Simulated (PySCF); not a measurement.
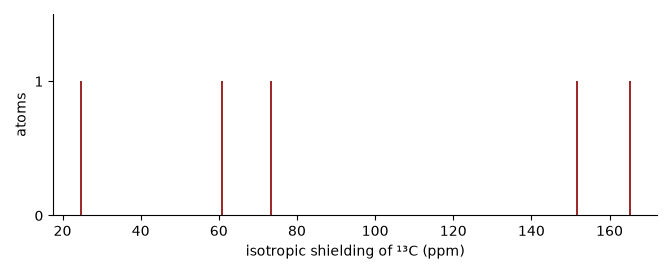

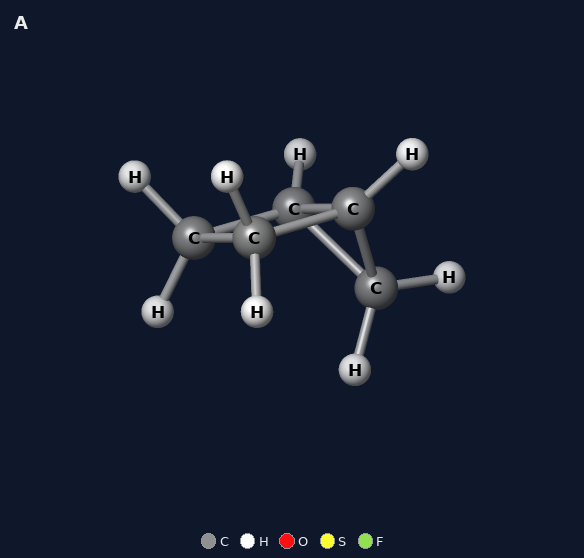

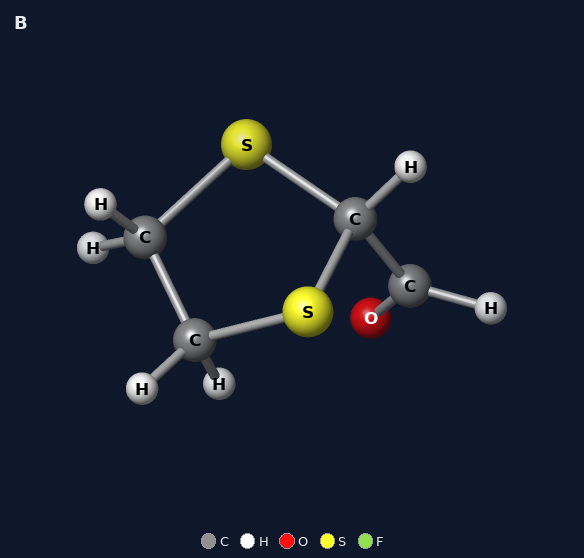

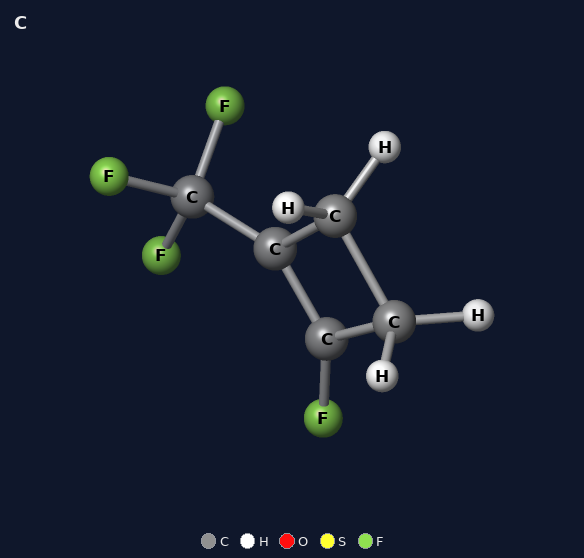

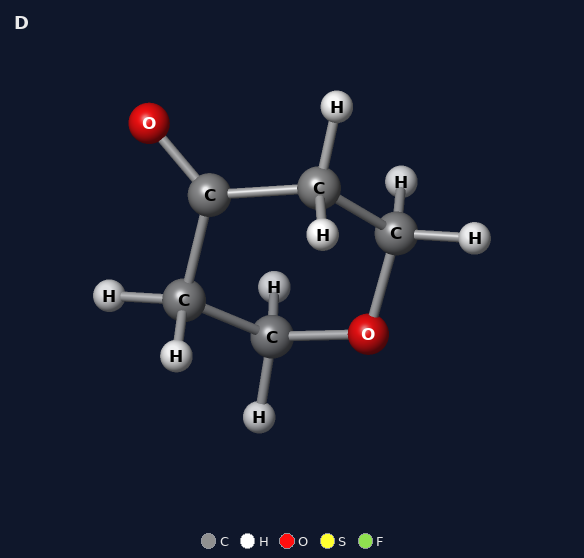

The sticks are computed shieldings of one of the molecules, for one fixed geometry (PBE0-D3(BJ)/def2-SVP) with near-equal lines merged to their mean. Low shielding means a high chemical shift. Method: GIAO PBE0/pcSseg-1 NMR shielding, non-relativistic, IEF-PCM benzene (PySCF 2.14.0).

> Which molecule gives this pattern?

C, `FC1=C(C(F)(F)F)CC1`. Its 5 C atoms give lines at 24.6, 60.9, 73.5, 151.7, 165.1 ppm.

Timing: 4 timed runs behind this (PBE0/pcSseg-1 NMR shielding; inputs of 13 to 15 atoms) needed 25 to 60 s of wall time each, on one thread (processor not recorded).
